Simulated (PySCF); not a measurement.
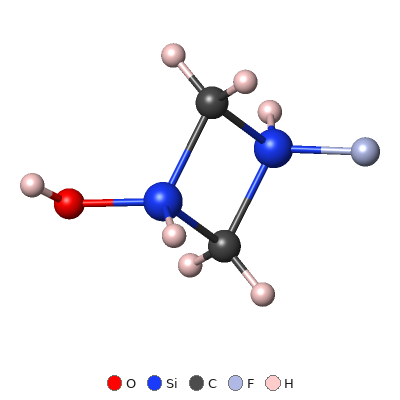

The molecule: C₂H₇FOSi₂, SMILES O[Si@H]1C[Si@H](F)C1.

Simulated rotational absorption lines between 26 and 40 GHz at 10 K: rigid rotor with the equilibrium constants and dipole of one optimised conformer (PBE0-D3(BJ)/def2-SVP, PySCF), commonest isotopes; no centrifugal distortion, hyperfine structure, internal rotation or nuclear-spin weights; lines within 1 MHz of each other are summed. Lines of different type are drawn apart.

Q: What are the rotational constants, and what kind of rotor is it?

A: Rotational constants A, B, C = 5.468, 1.405, 1.297 GHz; Ray's κ = −0.95, a near-prolate asymmetric top.

Q: Which dipole components drive the lines?

A:
|μa|, |μb|, |μc| = 2.00, 0.98, 0.04 D; a-type lines carry 86 % of the intensity in this range.

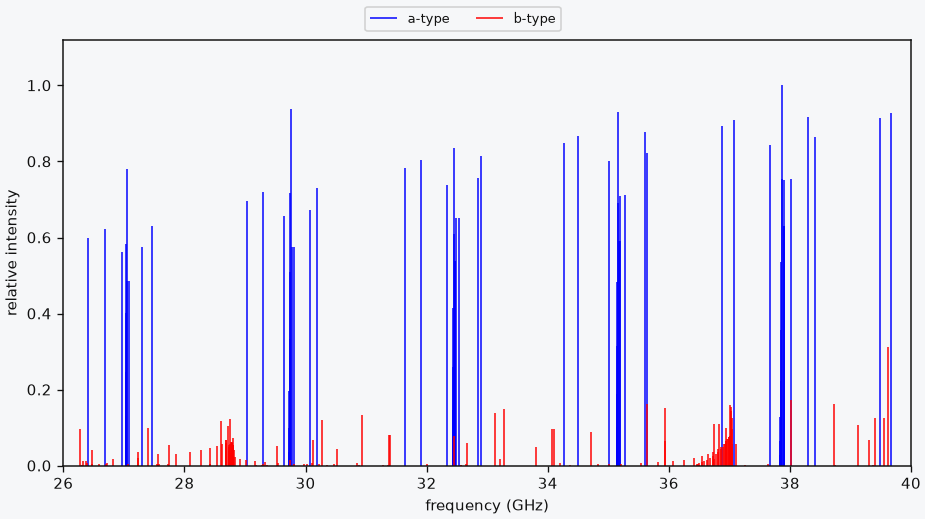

Known limits of this run: coarse grid, loose stop and no frequency check, small forces are noise and the end may be a saddle.

The PBE0-D3(BJ)/def2-SVP geometry optimisation behind this (13 atoms in its input) took 38 s of wall time on one thread of Arm Neoverse V1, with a peak memory of 0.51 GiB. The host was shared, so the time is rough.
